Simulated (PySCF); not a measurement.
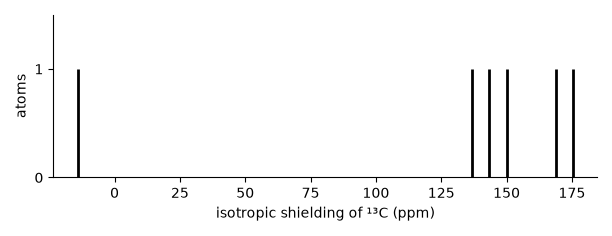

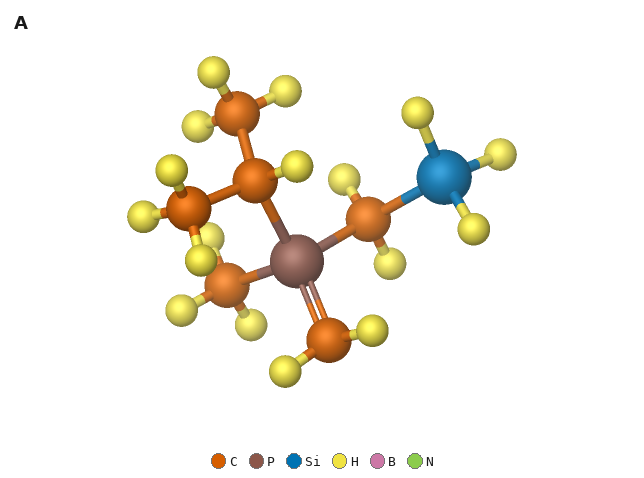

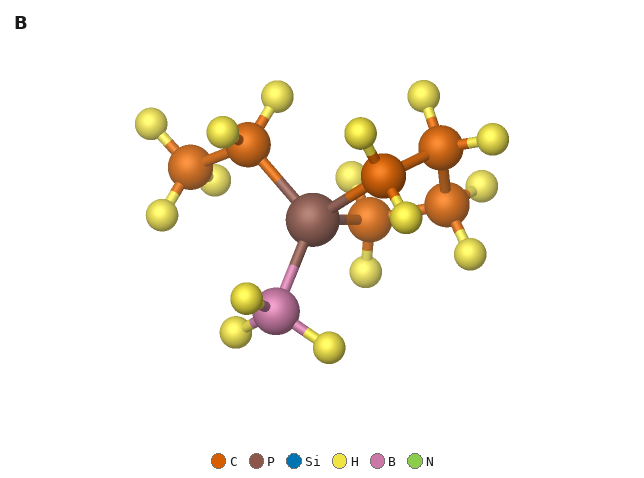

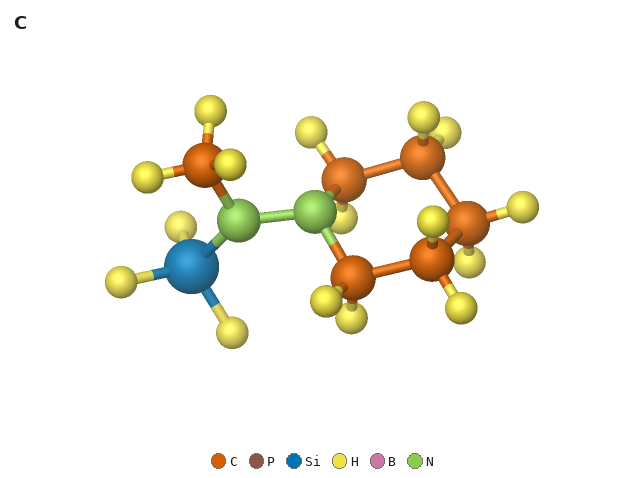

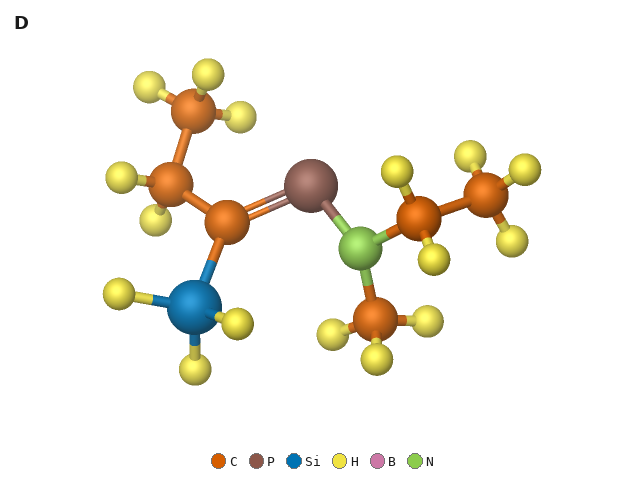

The sticks are computed shieldings of one of the molecules, for one fixed geometry (GFN2-xTB) with near-equal lines merged to their mean. Low shielding means a high chemical shift. Method: GIAO PBE0/pcSseg-1 NMR shielding, non-relativistic, gas phase (PySCF 2.14.0).

Which molecule gives this pattern?

D, `CC/C([SiH3])=P/N(C)CC`. Its 6 C atoms give lines at −14.0, 136.6, 143.4, 150.3, 168.7, 175.3 ppm.

The geometry is semi-empirical. Around B, P, Si such bond lengths and angles can be off by a tenth of an ångström or more and by several degrees, and values that hang on the shape move with them.

Run times: 4 timed runs behind this (PBE0/pcSseg-1 NMR shielding; inputs of 24 to 25 atoms) took 46 to 74 s of wall time each, on one thread of Arm Neoverse V1 or Arm Neoverse V2. The hosts were shared with other jobs, which can slow a run.
